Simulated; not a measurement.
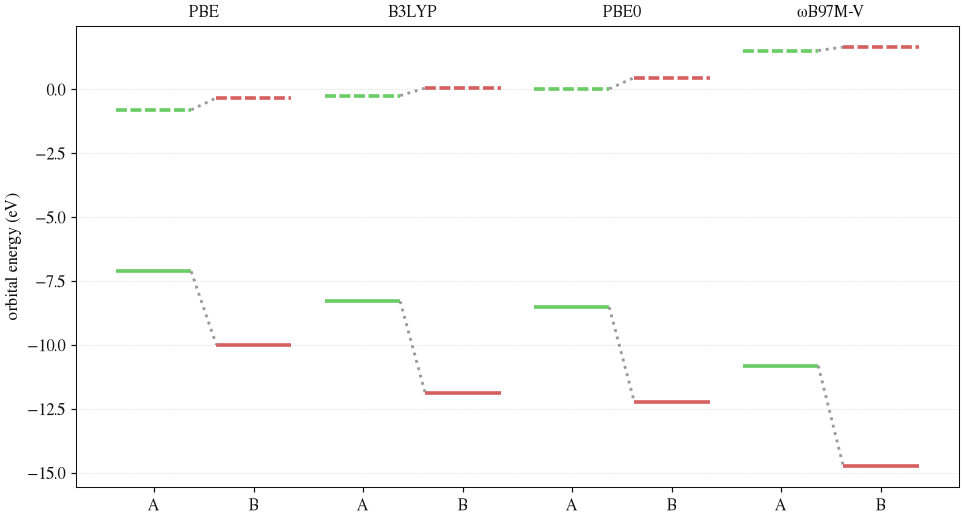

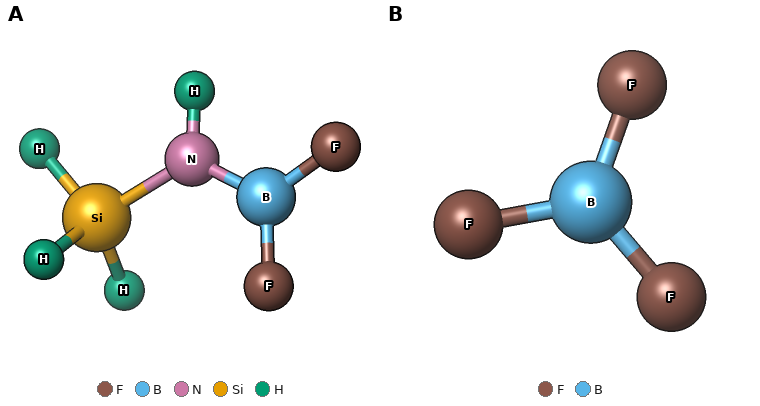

One change: A, BSiNH₄F₂ (SMILES FB(F)N[SiH3]), becomes B, BF₃ (SMILES FB(F)F). SiNH₄ (bound through N) on B is replaced by F. HOMO (solid) and LUMO (dashed) computed in def2-TZVPP at PBE0-D4/def2-TZVP geometries, both minima by their frequencies, gas phase. Empty levels above zero depend strongly on the basis.

**What does the change do to HOMO and LUMO?**

PBE: the HOMO falls by 2.87 eV, the LUMO rises by 0.47 eV, and the separation goes from 6.32 to 9.65 eV. B3LYP: the HOMO falls by 3.60 eV, the LUMO rises by 0.30 eV, and the separation goes from 8.05 to 11.94 eV. PBE0: the HOMO falls by 3.70 eV, the LUMO rises by 0.44 eV, and the separation goes from 8.54 to 12.68 eV. ωB97M-V: the HOMO falls by 3.94 eV, the LUMO rises by 0.13 eV, and the separation goes from 12.33 to 16.40 eV.

**Do the functionals agree on the effect?**

They agree on the direction for both levels; the HOMO shift lies between −3.94 and −2.87 eV and the LUMO shift between 0.13 and 0.47 eV, while the separations themselves differ by up to 6.7 eV between functionals.

Known limits of this run: one conformer of each flexible molecule.
